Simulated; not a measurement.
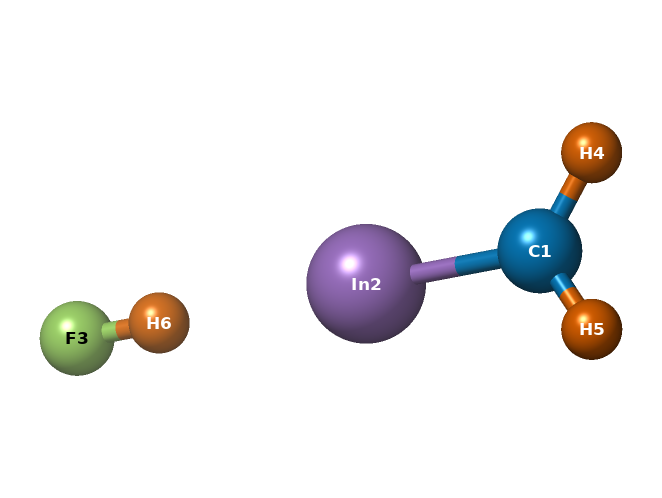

The atoms are numbered. State: charge −1, singlet. The geometry was computed by an optimisation with PBE0-D4/def2-TZVPD. No frequency run is at hand to confirm it as a minimum.

Describe the coordination of atom 1.

Answer. C1 has 3 neighbours (In2 at 2.05, H4 at 1.09, H5 at 1.09 Å); the arrangement is trigonal planar.

Cost: the PBE0-D4/def2-TZVPD run behind this (6 atoms in its input) needed 22 s of wall time on 2 threads of Arm Neoverse V2. The host was shared with other jobs. The program was a development build.
